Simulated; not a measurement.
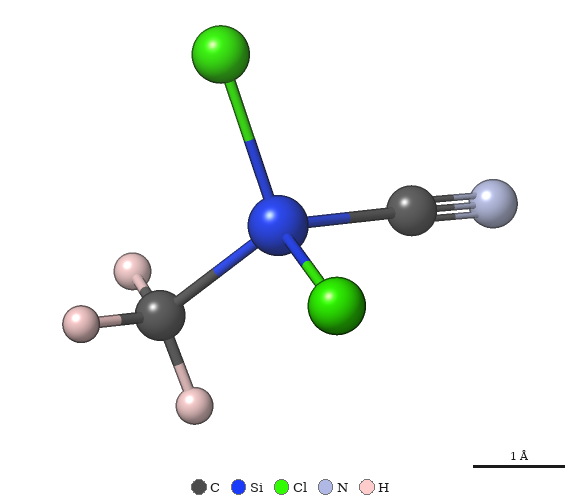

Starting geometry of the run.

Input file:

```yaml
crystal:
  periodic: [false, false, false]
  atoms:
    - {symbol: C, position_ang: [-0.370985, -0.883291, 0.851091]}
    - {symbol: Si, position_ang: [0.355976, 0.022394, -0.573600]}
    - {symbol: Cl, position_ang: [2.380508, -0.146165, -0.620100]}
    - {symbol: Cl, position_ang: [-0.426956, -0.601320, -2.342019]}
    - {symbol: C, position_ang: [-0.018958, 1.824361, -0.438588]}
    - {symbol: N, position_ang: [-0.274131, 2.940652, -0.317439]}
    - {symbol: H, position_ang: [0.046521, -0.505181, 1.786768]}
    - {symbol: H, position_ang: [-0.148928, -1.949234, 0.770507]}
    - {symbol: H, position_ang: [-1.454645, -0.748318, 0.866180]}
basis:
  gaussian: {orbitals: "6-31G*"}
hamiltonian: {xc: {name: PBE}, dispersion: d4}
md: {timestep: 0.5 fs, n_steps: 50, ensemble: nvt_langevin, temperature: 1500, initial_velocities: maxwell_boltzmann, friction: 0.01, seed: 969}
```

It was started with:

```sh
dft run in.yaml --threads 2 --pin off --events-out ev --progress --plain --max-ram 22528MiB --backend cpu
```

Output (its end):

```
mean field -36517.34158656 eV, -1341.9875509628 hartree, gradient 1.2e-5 eV, S^2 0.000000; 1 other end points of the search recorded, 0 dependent functions left out
the calculation of the forces begins
reference -36517.34161622 eV, -1341.9875520529 hartree; 35, 35 occupied and 73, 73 virtual orbitals, 1290 factors
md step    50: t =    25.00 fs  T =   771.8 K  F+E_penalty+E_count = -36517.62178343 eV  E_kin = 0.897872 eV  (31 SCF iters, 3 dispersion substeps)
Total energy: -36517.62181309 eV, -1341.9978490981 hartree
Atom 0 at    -0.143657    -1.269153     1.043992 Å, force     2.210252     0.451241    -2.054718 eV/Å
Atom 1 at     0.205079     0.082960    -0.509098 Å, force     0.801867    -0.867275     0.269973 eV/Å
Atom 2 at     2.315222    -0.161413    -0.497795 Å, force    -0.504763     0.432517     0.041361 eV/Å
Atom 3 at    -0.333366    -0.502755    -2.439621 Å, force    -0.298525    -0.143497     0.418037 eV/Å
Atom 4 at    -0.151926     1.969788    -0.621295 Å, force    -0.666869     2.876226     2.037336 eV/Å
Atom 5 at    -0.370608     3.142385    -0.353237 Å, force     0.759132    -4.117025    -1.214612 eV/Å
Atom 6 at     0.565843    -0.903650     1.837375 Å, force    -0.764975    -0.297334    -0.341505 eV/Å
Atom 7 at     0.279869    -2.254416     0.612674 Å, force    -0.318148     1.382229     0.341793 eV/Å
Atom 8 at    -1.137716    -1.493246     1.351465 Å, force    -1.217972     0.282919     0.502335 eV/Å
Dipole moment:    -0.220568    -0.635205     0.423858 e Å
```

Self-consistency was reached.

Timing: the run behind this (9 atoms in its input) took 81 s (wall time) on 2 threads of AMD EPYC 7R13. The host was shared, so the time is rough. The program was a development build.
